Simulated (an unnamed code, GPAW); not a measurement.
# Ballistic transport through pentane-1,5-dithiol between two Pd chains, from relaxation to T(E), part 2 of 3

Aim: the conductance of pentane-1,5-dithiol between two Pd chains after relaxation, and whether geometry, basis or functional moves it most.

GPAW 26.7.0 and the unnamed code; unnamed-code plane waves; relaxation of the junction with the lead ends held; PAW set soft_1 (the session's first sound run).

So far. Step 2 (Relaxing the atoms): The relaxation lowered the energy of the cell by 2.59 eV.

## 3. Plane-wave reference (PBE)

Plane waves give the reference curve, free of the bias of atom-centred orbitals.

This step: unnamed-code plane waves; Landauer transmission by layers, zero bias; PAW set soft_1 (unnamed code).

input.yaml reads:

```yaml
crystal:
  lattice:
    - [12.0045645656, 0.0, 0.0]
    - [0.0, 12.4848793588, 0.0]
    - [0.0, 0.0, 45.9463137447]
  atoms:
    - { symbol: Pd, position: [0.5, 0.5, 0.0272056646] }
    - { symbol: Pd, position: [0.5, 0.5, 0.0816169937] }
    - { symbol: Pd, position: [0.5, 0.5, 0.1360283229] }
    - { symbol: Pd, position: [0.5, 0.5, 0.190439652] }
    - { symbol: Pd, position: [0.5, 0.5, 0.2448509811] }
    - { symbol: Pd, position: [0.5, 0.5, 0.2992623103] }
    - { symbol: Pd, position: [0.5135609805, 0.3881523818, 0.3471335803] }
    - { symbol: Pd, position: [0.4189135816, 0.5718133803, 0.3483295628] }
    - { symbol: S, position: [0.4227681065, 0.4558638108, 0.38637931] }
    - { symbol: H, position: [0.5348972379, 0.5810228262, 0.4152263525] }
    - { symbol: H, position: [0.5920165911, 0.4494540634, 0.4159219533] }
    - { symbol: C, position: [0.5146445581, 0.4958081383, 0.4175701756] }
    - { symbol: C, position: [0.452637118, 0.4727294946, 0.4462404978] }
    - { symbol: H, position: [0.3745893583, 0.5190728829, 0.4465283609] }
    - { symbol: H, position: [0.4280937736, 0.3877402645, 0.4466342823] }
    - { symbol: H, position: [0.5458721108, 0.5831327218, 0.4737023878] }
    - { symbol: C, position: [0.5203709624, 0.4983388878, 0.4740210055] }
    - { symbol: H, position: [0.597799909, 0.4509165585, 0.4740413218] }
    - { symbol: H, position: [0.4276624242, 0.3907289436, 0.5022623629] }
    - { symbol: H, position: [0.3767600051, 0.5230074617, 0.5019992383] }
    - { symbol: C, position: [0.4538840354, 0.4752505219, 0.5021651113] }
    - { symbol: C, position: [0.5178057993, 0.4988015223, 0.5305936769] }
    - { symbol: H, position: [0.5927110325, 0.4485827272, 0.5323291156] }
    - { symbol: H, position: [0.5435745267, 0.583054583, 0.5316790603] }
    - { symbol: S, position: [0.4260538552, 0.4684477991, 0.5620183966] }
    - { symbol: Pd, position: [0.471837707, 0.5478093812, 0.6030288678] }
    - { symbol: Pd, position: [0.5236728973, 0.4438634943, 0.6484920419] }
    - { symbol: Pd, position: [0.5, 0.5, 0.7007376897] }
    - { symbol: Pd, position: [0.5, 0.5, 0.7551490189] }
    - { symbol: Pd, position: [0.5, 0.5, 0.809560348] }
    - { symbol: Pd, position: [0.5, 0.5, 0.8639716771] }
    - { symbol: Pd, position: [0.5, 0.5, 0.9183830063] }
    - { symbol: Pd, position: [0.5, 0.5, 0.9727943354] }
kpoints:
  mp_grid: { grid: [1, 1, 2] }
hamiltonian:
  xc: pbe
  pseudopotentials: { kind: paw, paw: { folder: soft_1 } }
scf:
  occupations: { method: fermi_dirac, width: 0.1 }
output:
  transmission:
    leads: [[0, 1]]
    e_range: [-2, 2]
    de: 0.025
    kmesh: [1, 1]
    reduced_basis: true
  write_potential: true
  write_density: true
  volumetric_format: npy
  elf: true
```

Started as:

```sh
dft run input.yaml --threads 4 --pin off --max-ram 8192MiB --backend cpu --events-out ev --progress --plain --runs-dir out
```

Numbers of over 12 decimals in the logs are rounded to 6 here.

The program printed:

```text
Engine: dft, aarch64-unknown-linux-gnu
Pseudopotentials: kind: paw
Pseudopotential: Pd, paw, valence charge 18, recommended cutoff 420 eV (normal), soft_1/Pd.paw
Pseudopotential: S, paw, valence charge 6, recommended cutoff 420 eV (normal), soft_1/S.paw
Pseudopotential: H, paw, valence charge 1, recommended cutoff 420 eV (normal), soft_1/H.paw
Pseudopotential: C, paw, valence charge 4, recommended cutoff 420 eV (normal), soft_1/C.paw
Functional definition: PBE
  parameter kappa = 0.804
  parameter beta = 0.066725
  exchange = pbe_x(kappa = kappa, mu = beta*pi^2/3)
  correlation = pbe_c(beta = beta)
Error: memory limit exceeded: the `transmission` phase of `transmission` needs 8.02 GiB against the run's memory maximum of 8.00 GiB; largest carriers: transmission 6.13 GiB, source scf state 0.81 GiB, source scf tables 0.73 GiB, unmodelled-tail allowance 0.36 GiB; the layers of output.transmission grow with the square of the cell's cross-section: a lower cutoff or a narrower output.transmission.e_range takes less, and so, most of all in a narrow cell, does a wider de; where no e_range is typed, a fill by count is planned with a gap of 40 thermal energies
with nothing else changed it takes a maximum of at least 8.03 GiB, with nothing to spare, and 8.83 GiB leaves up to a tenth: --max-ram 8.83GiB where that set the maximum, else more of the term that did, and with no share typed, where 8.83 GiB is over 0.88 of the host's memory or its container's limit, a share of 0.88 or more that holds the maximum too (--max-ram-frac F), where one does; The budget is ten elevenths of [...]
`transmission` follows the SCF: where the deck gives it k-points, a mesh or a band count of its own, those are what to reduce (not on a resume, whose deck is fixed)
```

Wall time 2.5 s (4 threads of Arm Neoverse V1, shared host); peak memory 0.5 GiB.

The program refused the input before any cycle.

The program's message: “Error: memory limit exceeded: the `transmission` phase of `transmission` needs 8.02 GiB against the run's memory maximum of 8.00 GiB; largest carriers: transmission 6.13 GiB, source scf state 0.81 GiB …”

## 4. GPAW, dzp

Localised orbitals split the wire into layers that couple to their neighbours alone, which is what the Green's function method needs; double zeta with polarisation is the usual level for numbers.

This step: GPAW LCAO, PAW setups; Landauer transmission from Green's functions with principal layers (ASE), zero bias (GPAW 26.7.0).

run.py reads:

```python
import json
import numpy as np
from ase import Atoms
from ase.transport.calculators import TransportCalculator
from gpaw import GPAW, FermiDirac
from gpaw.lcao.tools import get_lcao_hamiltonian
from scipy.linalg import eigh

# The junction with lead layers at both ends, along the third cell vector
device = Atoms(
    ['Pd', 'Pd', 'Pd', 'Pd', 'Pd', 'Pd', 'Pd', 'Pd', 'S', 'H', 'H', 'C', 'C', 'H', 'H', 'H', 'C', 'H', 'H', 'H', 'C', 'C', 'H', 'H', 'S', 'Pd', 'Pd', 'Pd', 'Pd', 'Pd', 'Pd', 'Pd', 'Pd'],
    positions=[
        [6.00228, 6.24244, 1.25000],
        [6.00228, 6.24244, 3.75000],
        [6.00228, 6.24244, 6.25000],
        [6.00228, 6.24244, 8.75000],
        [6.00228, 6.24244, 11.25000],
        [6.00228, 6.24244, 13.75000],
        [6.16508, 4.84604, 15.94951],
        [5.02888, 7.13902, 16.00446],
        [5.07515, 5.69140, 17.75271],
        [6.42121, 7.25400, 19.07812],
        [7.10690, 5.61138, 19.11008],
        [6.17808, 6.19010, 19.18581],
        [5.43371, 5.90197, 20.50311],
        [4.49678, 6.48056, 20.51633],
        [5.13908, 4.84089, 20.52120],
        [6.55296, 7.28034, 21.76488],
        [6.24683, 6.22170, 21.77952],
        [7.17633, 5.62964, 21.78045],
        [5.13390, 4.87820, 23.07710],
        [4.52284, 6.52969, 23.06501],
        [5.44868, 5.93345, 23.07264],
        [6.21603, 6.22748, 24.37882],
        [7.11524, 5.60050, 24.45856],
        [6.52538, 7.27937, 24.42869],
        [5.11459, 5.84851, 25.82267],
        [5.66421, 6.83933, 27.70695],
        [6.28647, 5.54158, 29.79582],
        [6.00228, 6.24244, 32.19631],
        [6.00228, 6.24244, 34.69631],
        [6.00228, 6.24244, 37.19631],
        [6.00228, 6.24244, 39.69631],
        [6.00228, 6.24244, 42.19631],
        [6.00228, 6.24244, 44.69631]],
    cell=[[12.00456, 0.0, 0.0], [0.0, 12.48488, 0.0], [0.0, 0.0, 45.94631]],
    pbc=True)

# One principal layer of the lead: the first 5 atoms of the device
lead = Atoms(
    ['Pd', 'Pd', 'Pd', 'Pd', 'Pd'],
    positions=[
        [6.00228, 6.24244, 1.25000],
        [6.00228, 6.24244, 3.75000],
        [6.00228, 6.24244, 6.25000],
        [6.00228, 6.24244, 8.75000],
        [6.00228, 6.24244, 11.25000]],
    cell=[[12.00456, 0.0, 0.0], [0.0, 12.48488, 0.0], [0.0, 0.0, 12.5]],
    pbc=True)

settings = dict(mode='lcao', basis='dzp', xc='PBE', h=0.2,
                occupations=FermiDirac(0.1), maxiter=250,
                mixer=dict(beta=0.1, nmaxold=8, weight=100.0),
                convergence=dict(density=0.0001))
energies = np.arange(-2, 2 + 1e-9, 0.025)
eta = 0.0001
n1, n2 = 1, 1
# k and -k transmit alike, so half of the mesh across the current serves
mesh = [(i, j) for i in range(n1) for j in range(n2) if (i, j) <= (-i % n1, -j % n2)]
weights = np.array([1 if (i, j) == (-i % n1, -j % n2) else 2 for i, j in mesh]) / (n1 * n2)

# [... helper functions left out ...]
fermi_lead = ground_state(lead, (1, 1, 9), 'lead.txt')
fermi_device = ground_state(device, (1, 1, 2), 'device.txt')
# [... loop over the mesh left out, but for ...]
        # Shift the lead onto the potential of the device's first layer
        shift = ((H[:, 0, 0] - H0[:, 0, 0]) / S0[0, 0]).real.mean()
# [...]
kT = 8.617333e-5 * 300
bias = [0.1, 0.2, 0.5, 1.0, 1.5, 2.0]
# [... integrals and printing left out ...]
```

Started as:

```sh
OMP_NUM_THREADS=1 OPENBLAS_NUM_THREADS=1 python run.py
```

The program printed:

```text
basis functions: device 573, principal layer 135
Fermi level: lead -4.4977 eV, device -4.2442 eV; lead shifted by -0.0019 eV
largest coupling past the next layer 1.07e-04 eV, largest misfit of the first layer 0.190 eV
  E-E_F (eV)   T (one spin)  [channel counts left out]
    -2.000    1.2638e-02
    -1.975    1.2410e-02
    -1.950    1.1935e-02
    -1.925    1.1290e-02
    -1.900    1.0551e-02
    -1.875    9.8500e-03
    -1.850    9.2239e-03
    -1.825    8.7257e-03
    -1.800    8.3871e-03
    -1.775    8.2329e-03
    -1.750    8.2919e-03
    -1.725    8.6069e-03
    -1.700    9.2483e-03
    -1.675    1.0334e-02
    -1.650    1.2062e-02
    -1.625    1.4759e-02
[...]
1.825    2.5006e-03
     1.850    2.4640e-03
     1.875    2.4284e-03
     1.900    2.3937e-03
     1.925    2.3598e-03
     1.950    2.3266e-03
     1.975    2.2940e-03
     2.000    2.2617e-03
conductance at 300 K: 0.010733 G0 a cell; thermopower -8.114 uV/K
current from the zero-bias T(E) at 0.1 V: 0.082851 uA
current from the zero-bias T(E) at 0.2 V: 0.16488 uA
current from the zero-bias T(E) at 0.5 V: 0.41755 uA
current from the zero-bias T(E) at 1.0 V: 0.72928 uA
current from the zero-bias T(E) at 1.5 V: 0.90705 uA
current from the zero-bias T(E) at 2.0 V: 1.1627 uA
```

Numbers from this step:

```
conductance                                    : 0.01073 G₀
largest coupling past the next principal layer : 1.07e-4 eV
largest misfit of the first principal layer    : 0.1896 eV
shift that aligns the lead                     : -0.001896 eV
basis functions of the junction                : 573
basis functions of a principal layer           : 135
transmission at the Fermi level (one spin)     : 0.01092
```

One spin. Table of transmission, zone mean by energy, zero at the Fermi level:

| energy (eV) | transmission, zone mean |
| --- | --- |
| -2.0000 | 0.0126 |
| -1.7500 | 0.00829 |
| -1.5000 | 0.0435 |
| -1.2500 | 0.0107 |
| -1.0500 | 0.0195 |
| -1.0000 | 0.0143 |
| -0.7500 | 5.8e-4 |
| -0.5000 | 0.00169 |
| -0.2500 | 0.0110 |
| -0.2000 | 0.0119 |
| 0.0000 | 0.0109 |
| 0.2500 | 0.0106 |
| 0.5000 | 0.00875 |
| 0.7500 | 0.00655 |
| 1.0000 | 0.00488 |
| 1.2500 | 0.00380 |
| 1.5000 | 0.00310 |
| 1.7500 | 0.00262 |
| 2.0000 | 0.00226 |

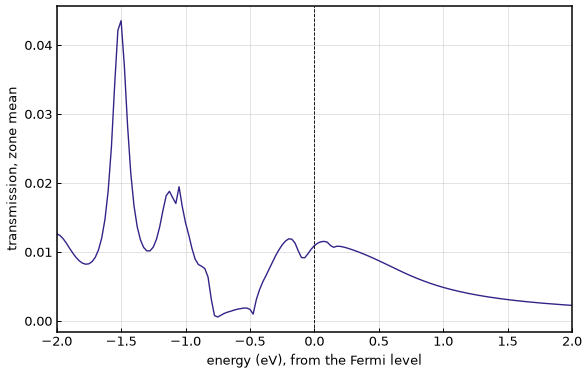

Transmission, zone mean, plotted against energy.

Not self-consistent under bias; the bias window is split evenly. Table of current through one cell, from the zero-bias transmission by bias:

| bias (V) | current through one cell, from the zero-bias transmission (μA) |
| --- | --- |
| 0.100 | 0.0829 |
| 0.200 | 0.165 |
| 0.500 | 0.418 |
| 1.000 | 0.729 |
| 1.500 | 0.907 |
| 2.000 | 1.16 |

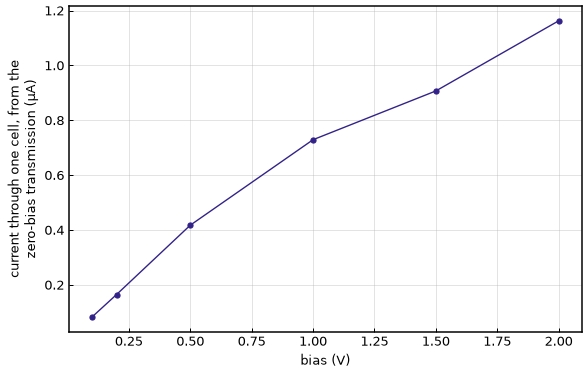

Current through one cell, from the zero-bias transmission against bias.

Table of transmission of the three most open eigenchannels by energy, zero at the Fermi level:

| energy (eV) | channel 1 | channel 2 | channel 3 |
| --- | --- | --- | --- |
| -2.000 | 0.0126 | 3.9e-7 | 4.6e-8 |
| -1.800 | 0.00839 | 4.5e-7 | 5.3e-8 |
| -1.600 | 0.0189 | 5.7e-6 | 9.4e-9 |
| -1.400 | 0.0167 | 1.4e-6 | 1.2e-8 |
| -1.200 | 0.0137 | 5.7e-6 | 1.7e-7 |
| -1.000 | 0.0142 | 2.7e-5 | 2.4e-6 |
| -0.800 | 0.00305 | 1.2e-4 | 2.6e-6 |
| -0.600 | 0.00156 | 1.3e-4 | 4.7e-6 |
| -0.400 | 0.00562 | 3.0e-5 | 2.1e-5 |
| -0.200 | 0.0116 | 2.5e-4 | 2.3e-6 |
| 0.000 | 0.0106 | 3.3e-4 | 9.3e-7 |
| 0.200 | 0.0108 | 0 | 0 |
| 0.400 | 0.00958 | 0 | 0 |
| 0.600 | 0.00785 | 0 | 0 |
| 0.800 | 0.00616 | 0 | 0 |
| 1.000 | 0.00488 | 0 | 0 |
| 1.200 | 0.00398 | 0 | 0 |
| 1.400 | 0.00335 | 0 | 0 |
| 1.600 | 0.00289 | 0 | 0 |
| 1.800 | 0.00254 | 0 | 0 |
| 2.000 | 0.00226 | 0 | 0 |

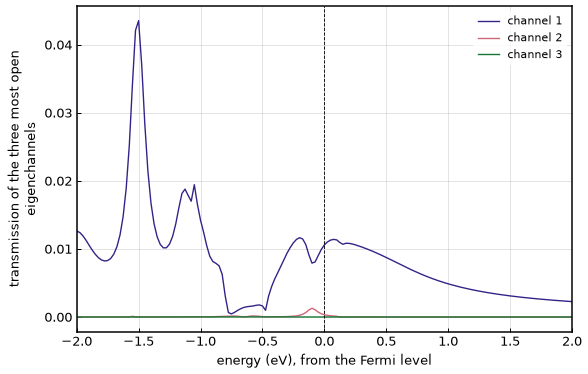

Transmission of the three most open eigenchannels, plotted against energy.

Couplings past the next layer reach 1.1e-4 eV, small enough to drop; the matrix elements of the cell's first layer differ from the bulk lead's by up to 0.19 eV. That layer keeps its own values in the calculation, and only beyond it is the lead taken as perfect. The Fermi levels of lead and junction count from different zeros of potential, one for each periodic cell; with both set to zero, the small remaining shift is what aligns them. By hand: G = 0.01073 × 77.48 μS = 0.832 μS, a resistance of 1203 kΩ; at 0.1 V a linear junction would pass 0.0832 μA, and the integral over the bias window gives 0.0829 μA.

## 5. GPAW, szp: basis = "szp(dzp)"

The second zeta is dropped, the polarisation orbitals stay.

run.py: that of step 4 with these lines changed.

```diff
@@ -60,3 +60,3 @@
 
-settings = dict(mode='lcao', basis='dzp', xc='PBE', h=0.2,
+settings = dict(mode='lcao', basis='szp(dzp)', xc='PBE', h=0.2,
                 occupations=FermiDirac(0.1), maxiter=250,
```

The program printed:

```text
basis functions: device 343, principal layer 75
Fermi level: lead -4.6578 eV, device -4.5370 eV; lead shifted by -0.0004 eV
largest coupling past the next layer 1.09e-04 eV, largest misfit of the first layer 0.151 eV
  E-E_F (eV)   T (one spin)  [channel counts left out]
    -2.000    8.5950e-03
    -1.975    8.4574e-03
    -1.950    8.1036e-03
    -1.925    7.6454e-03
    -1.900    7.1960e-03
    -1.875    6.8271e-03
    -1.850    6.5994e-03
    -1.825    6.5538e-03
    -1.800    6.7360e-03
    -1.775    7.2144e-03
    -1.750    8.1045e-03
    -1.725    9.6057e-03
    -1.700    1.2049e-02
    -1.675    1.5896e-02
    -1.650    2.1355e-02
    -1.625    2.7046e-02
[...]
1.825    3.0748e-03
     1.850    3.0637e-03
     1.875    3.0543e-03
     1.900    3.0464e-03
     1.925    3.0402e-03
     1.950    3.0355e-03
     1.975    3.0323e-03
     2.000    3.0307e-03
conductance at 300 K: 0.0094603 G0 a cell; thermopower -6.505 uV/K
current from the zero-bias T(E) at 0.1 V: 0.072703 uA
current from the zero-bias T(E) at 0.2 V: 0.14199 uA
current from the zero-bias T(E) at 0.5 V: 0.31046 uA
current from the zero-bias T(E) at 1.0 V: 0.4612 uA
current from the zero-bias T(E) at 1.5 V: 0.60895 uA
current from the zero-bias T(E) at 2.0 V: 0.7629 uA
```

This step gave:

```
conductance                                    : 0.009460 G₀
largest coupling past the next principal layer : 1.09e-4 eV
largest misfit of the first principal layer    : 0.1506 eV
shift that aligns the lead                     : -4.21e-4 eV
basis functions of the junction                : 343
basis functions of a principal layer           : 75
transmission at the Fermi level (one spin)     : 0.009709
```

One spin. Table of transmission, zone mean by energy, zero at the Fermi level:

| energy (eV) | transmission, zone mean |
| --- | --- |
| -2.0000 | 0.00860 |
| -1.7500 | 0.00810 |
| -1.6000 | 0.0279 |
| -1.5000 | 0.0106 |
| -1.3250 | 0.0106 |
| -1.2500 | 0.00613 |
| -1.0000 | 0.00306 |
| -0.7500 | 0.00294 |
| -0.7000 | 0.00583 |
| -0.5000 | 0.00115 |
| -0.2500 | 0.00439 |
| 0.0000 | 0.00971 |
| 0.0750 | 0.0110 |
| 0.2500 | 0.00640 |
| 0.5000 | 0.00572 |
| 0.7500 | 0.00522 |
| 1.0000 | 0.00447 |
| 1.2500 | 0.00382 |
| 1.5000 | 0.00337 |
| 1.7500 | 0.00312 |
| 2.0000 | 0.00303 |

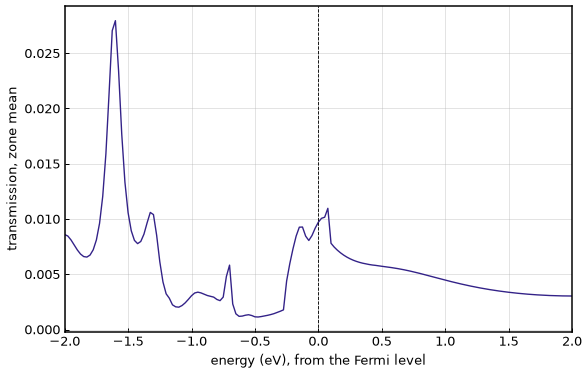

Transmission, zone mean against energy.

Not self-consistent under bias; the bias window is split evenly. The current through one cell, from the zero-bias transmission by bias:

| bias (V) | current through one cell, from the zero-bias transmission (μA) |
| --- | --- |
| 0.100 | 0.0727 |
| 0.200 | 0.142 |
| 0.500 | 0.310 |
| 1.000 | 0.461 |
| 1.500 | 0.609 |
| 2.000 | 0.763 |

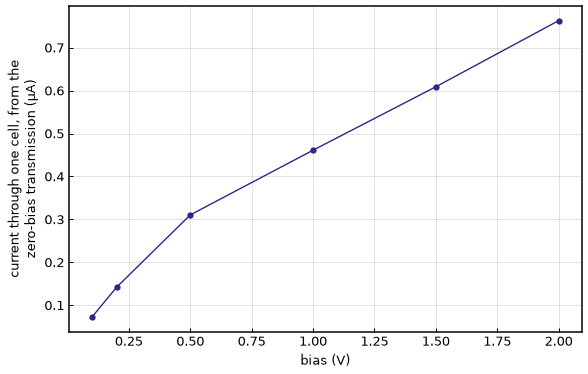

Current through one cell, from the zero-bias transmission, plotted against bias.

The transmission of the three most open eigenchannels by energy, zero at the Fermi level:

| energy (eV) | channel 1 | channel 2 | channel 3 |
| --- | --- | --- | --- |
| -2.000 | 0.00859 | 2.3e-7 | 2.6e-8 |
| -1.800 | 0.00674 | 5.4e-7 | 1.2e-7 |
| -1.600 | 0.0279 | 1.2e-6 | 9.1e-8 |
| -1.400 | 0.00797 | 5.8e-7 | 2.2e-10 |
| -1.200 | 0.00322 | 4.8e-6 | 2.6e-7 |
| -1.000 | 0.00303 | 2.0e-5 | 1.4e-6 |
| -0.800 | 0.00251 | 2.0e-4 | 3.6e-6 |
| -0.600 | 0.00116 | 5.6e-5 | 7.2e-7 |
| -0.400 | 0.00126 | 2.3e-5 | 1.0e-6 |
| -0.200 | 0.00705 | 2.5e-4 | 2.1e-6 |
| 0.000 | 0.00935 | 3.6e-4 | 5.1e-7 |
| 0.200 | 0.00673 | 0 | 0 |
| 0.400 | 0.00588 | 0 | 0 |
| 0.600 | 0.00556 | 0 | 0 |
| 0.800 | 0.00508 | 0 | 0 |
| 1.000 | 0.00447 | 0 | 0 |
| 1.200 | 0.00393 | 0 | 0 |
| 1.400 | 0.00352 | 0 | 0 |
| 1.600 | 0.00325 | 0 | 0 |
| 1.800 | 0.00309 | 0 | 0 |
| 2.000 | 0.00303 | 0 | 0 |

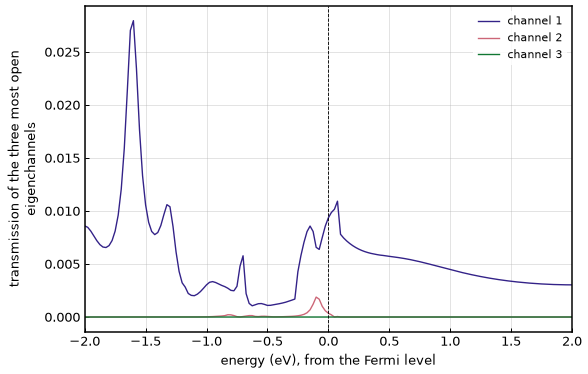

Transmission of the three most open eigenchannels, plotted against energy.

The conductance, 0.00946 G₀, lies 12 % below that of the dzp run.

## 6. Minimal basis

One function for each valence shell of the setup, as for a first survey of a large system.

run.py: that of step 5 with these lines changed.

```diff
@@ -60,3 +60,3 @@
 
-settings = dict(mode='lcao', basis='szp(dzp)', xc='PBE', h=0.2,
+settings = dict(mode='lcao', basis='sz(dzp)', xc='PBE', h=0.2,
                 occupations=FermiDirac(0.1), maxiter=250,
```

The program printed:

```text
basis functions: device 230, principal layer 60
Fermi level: lead -4.6829 eV, device -4.5826 eV; lead shifted by 0.0014 eV
largest coupling past the next layer 1.08e-04 eV, largest misfit of the first layer 0.152 eV
  E-E_F (eV)   T (one spin)  channels
    -2.000    4.7264e-03    3.0000
    -1.975    4.5694e-03    3.0000
    -1.950    4.3388e-03    3.0000
[...]
1.975    2.6295e-03    1.0000
     2.000    2.6328e-03    1.0000
conductance at 300 K: 0.0068586 G0 a cell; thermopower -7.515 uV/K
current from the zero-bias T(E) at 0.1 V: 0.052526 uA
current from the zero-bias T(E) at 0.2 V: 0.10229 uA
current from the zero-bias T(E) at 0.5 V: 0.23252 uA
current from the zero-bias T(E) at 1.0 V: 0.35468 uA
current from the zero-bias T(E) at 1.5 V: 0.45948 uA
current from the zero-bias T(E) at 2.0 V: 0.57843 uA
```

This step gave:

| Property | Result |
| --- | --- |
| conductance | 0.006859 G₀ |
| largest coupling past the next principal layer | 1.08e-4 eV |
| largest misfit of the first principal layer | 0.1516 eV |
| shift that aligns the lead | 0.001411 eV |
| basis functions of the junction | 230 |
| basis functions of a principal layer | 60 |
| transmission at the Fermi level (one spin) | 0.007107 |
| open channels of the lead at the Fermi level (one spin) | 4 |

One spin. The transmission, zone mean by energy, zero at the Fermi level:

| energy (eV) | transmission, zone mean |
| --- | --- |
| -2.000 | 0.00473 |
| -1.800 | 0.00339 |
| -1.600 | 0.0144 |
| -1.575 | 0.0160 |
| -1.400 | 0.00413 |
| -1.225 | 0.00742 |
| -1.200 | 0.00687 |
| -1.000 | 0.00257 |
| -0.800 | 0.00188 |
| -0.600 | 5.6e-4 |
| -0.400 | 8.9e-4 |
| -0.200 | 0.00578 |
| 0.000 | 0.00711 |
| 0.050 | 0.00768 |
| 0.200 | 0.00531 |
| 0.400 | 0.00467 |
| 0.600 | 0.00442 |
| 0.800 | 0.00408 |
| 1.000 | 0.00363 |
| 1.200 | 0.00323 |
| 1.400 | 0.00293 |
| 1.600 | 0.00274 |
| 1.800 | 0.00264 |
| 2.000 | 0.00263 |

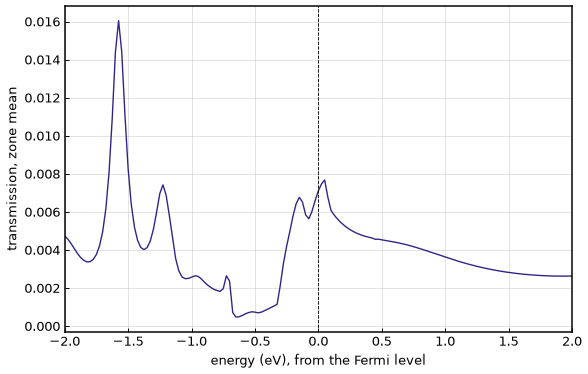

Transmission, zone mean against energy.

The conductance, 0.00686 G₀, lies 36 % below that of the dzp run.

(Part 2 of 3 ends here.)

[Logs are printed without paths, hosts, clocks, repeated set-up lines and the standing remarks that a program may print on its own settings, such as how far it seeks lower states.]

[Hosts, paths, dates, database ids (printed as entryN), source tags and the programs' standing remarks are cut or masked in the printed files.]
